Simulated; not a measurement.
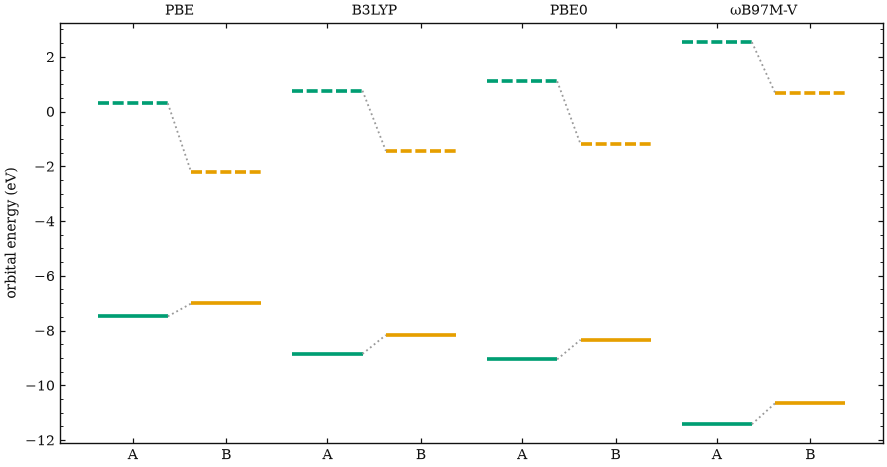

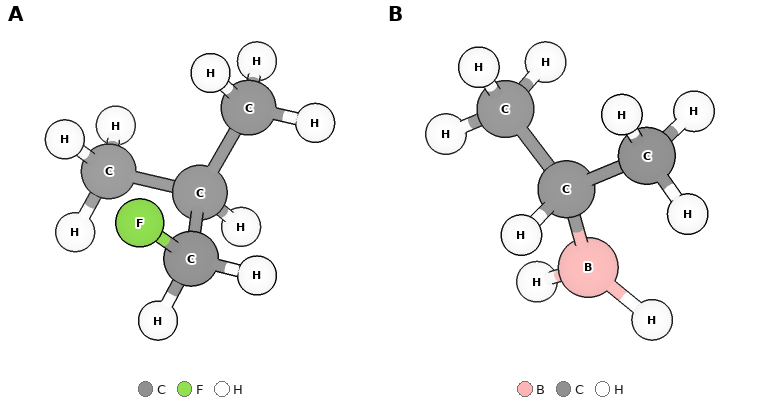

One change: A, C₄H₉F (SMILES CC(C)CF), becomes B, C₃H₉B (SMILES BC(C)C). CH₂F (bound through C) on C is replaced by BH₂. HOMO (solid) and LUMO (dashed) computed in def2-TZVPP at PBE0-D4/def2-TZVP geometries, both minima by their frequencies, gas phase. Empty levels above zero depend strongly on the basis.

**What does the change do to HOMO and LUMO?**

PBE: the HOMO rises by 0.47 eV, the LUMO falls by 2.51 eV, and the separation goes from 7.78 to 4.80 eV. B3LYP: the HOMO rises by 0.69 eV, the LUMO falls by 2.20 eV, and the separation goes from 9.61 to 6.73 eV. PBE0: the HOMO rises by 0.71 eV, the LUMO falls by 2.29 eV, and the separation goes from 10.16 to 7.15 eV. ωB97M-V: the HOMO rises by 0.77 eV, the LUMO falls by 1.86 eV, and the separation goes from 13.96 to 11.32 eV.

**Do the functionals agree on the effect?**

They agree on the direction for both levels; the HOMO shift lies between 0.47 and 0.77 eV and the LUMO shift between −2.51 and −1.86 eV, while the separations themselves differ by up to 6.5 eV between functionals.

Caveats: one conformer of each flexible molecule.
